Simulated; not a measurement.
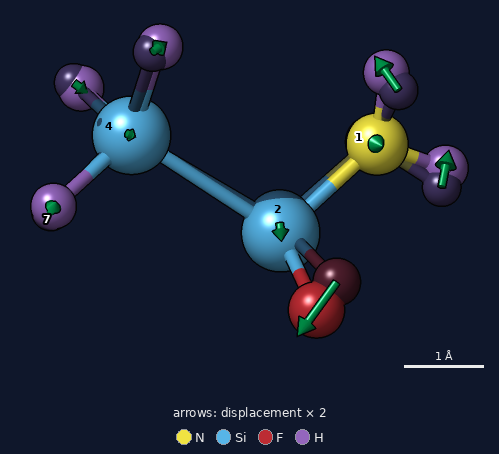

A relaxation of Si2NH5F (multiplicity 2) (coarse preliminary run). The starting structure is drawn faded, the final one solid; green arrows show the displacements, 2 times their true length. The two geometries are superimposed by the best rigid fit.

Style: ball-and-stick. Shown at a tilt.

The start comes from a force field.

These are results of UKS PBE-D4/def2-SVP, not measurements. (force threshold 0.03 eV/Å; at most 200 steps)

Atoms of which element are displaced furthest, and by how much?

Fluorine: up to 0.44 Å, against 0.29 Å for hydrogen.

What happened in the run?

After 11 accepted moves (13 points after the start) the energy has fallen by 43.9 kJ/mol. The largest force component goes from 2.9 to 0.018 eV/Å. The line search rejected the trial steps at points 5, 12 of the run, counted from 0. The atom that moves furthest after the best rigid fit is the F atom (0.44 Å). By element the largest moves are F 0.44 Å, H 0.29 Å, N 0.15 Å, Si 0.13 Å. Near-neighbour distances that change, for instance: N–Si 1.659 → 1.731 Å, H–N 1.078 → 1.023 Å, F–Si 1.607 → 1.662 Å, H–Si 1.554 → 1.505 Å. Among the angles between lasting bonds that change: Si–N–H 108.4° → 121.8°, N–Si–F 103.4° → 113.4°, H–N–H 101.4° → 111.4°.

Run time: the run behind this (9 atoms in its input) took 25 s (wall time) on 4 threads (processor not recorded). The program was a development build.
